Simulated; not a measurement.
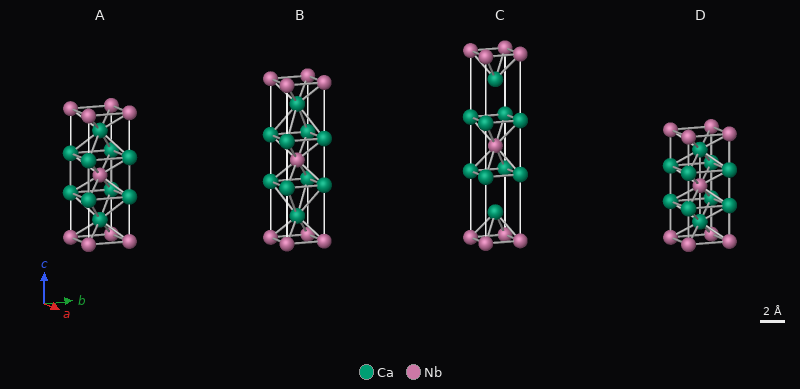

4 geometries from one relaxation of solid Ca2Nb (built on the MoSi2 (C11b)_139 type) (coarse preliminary run), in shuffled order. Style: ball-and-stick. Shown: the conventional cell (2 times the calculation's cell), slightly off an axis. Lengths and directions refer to the drawn axes.

Case: MoSi2 (C11b) type (I4/mmm, No. 139).

Theory: DFT PBE, scalar-relativistic, plane waves, PAW. Settings: plane-wave cutoff 420 eV; k-point mesh 6 × 6 × 6; occupations gaussian; smearing width 0.1 eV; no spin polarisation; cell and atoms relaxed; force threshold 0.04 eV/Å; at most 70 steps.

> Order the frames from highest to lowest energy.

D, A, B, C. They are steps 0, 4, 11, 21, at +498 meV per atom, +237 meV per atom, +89.0 meV per atom relative to the last. The energy falls by 498 meV per atom in 18 accepted moves (21 points after the start). The largest force component goes from 0.097 to 0.0037 eV/Å. The pressure goes from 10.80 to 0.00 GPa. The SCF was repeated 3 times at an unchanged geometry on a basis and grid sized afresh for the cell, which shifted the energy by 34.1 meV per atom at most. The largest moves relative to the cell, 0.33 Å, are those of Ca atoms. Nb stays in place. Cell: a = b 3.845 → 3.248 Å (−15.5 %), c 9.432 → 16.376 Å (+73.6 %). Volume +23.9 %. Near-neighbour distances that change, for instance: Ca–Nb 3.160 → 5.821 Å, Ca–Ca 3.113 → 4.735 Å, Ca–Ca 3.157 → 4.147 Å, Ca–Ca 3.845 → 3.248 Å. Bonds break: Ca–Ca (3.11 → 4.73 Å), Ca–Ca (3.16 → 4.15 Å), Ca–Nb (3.16 → 5.82 Å). The space group stays I4/mmm (No. 139). The run took 44 s on 1 thread of Intel(R) Xeon(R) 6975P-C (Granite Rapids), with other jobs on the host, peak memory 0.4 GiB.
